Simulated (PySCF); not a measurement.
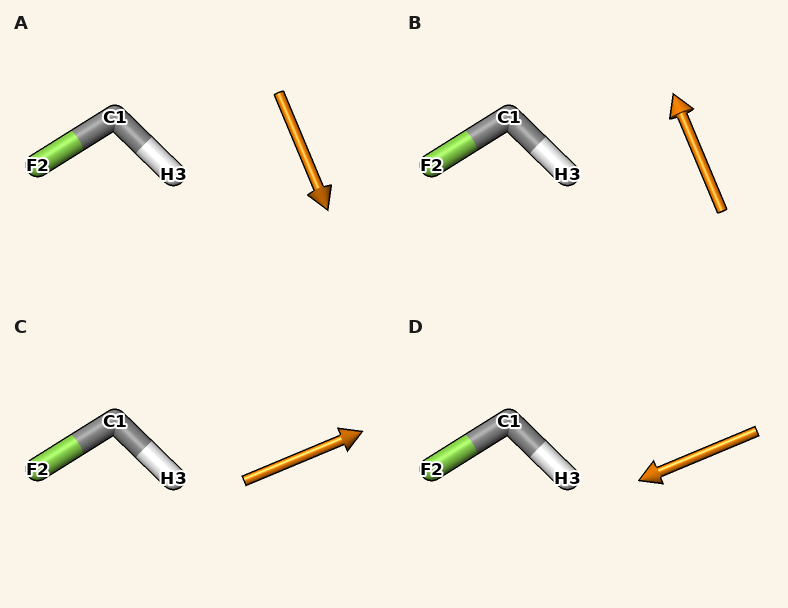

The same molecule four times, each with an arrow. The computed structure is the end point of a PBE0-D3(BJ)/def2-SVP optimisation. No frequency run is at hand to confirm it as a minimum. Method: B3LYP/def2-SVPD, gas phase (PySCF 2.14.0).

Which arrow points along the dipole moment, from the negative to the positive end?

Answer. A. The dipole moment is 1.52 D; it points from the side of C1 to the side of H3 (the outermost atoms at the two ends).

Cost: the TDDFT B3LYP/def2-SVPD run behind this (3 atoms in its input) took 4 s on one thread (processor not recorded).
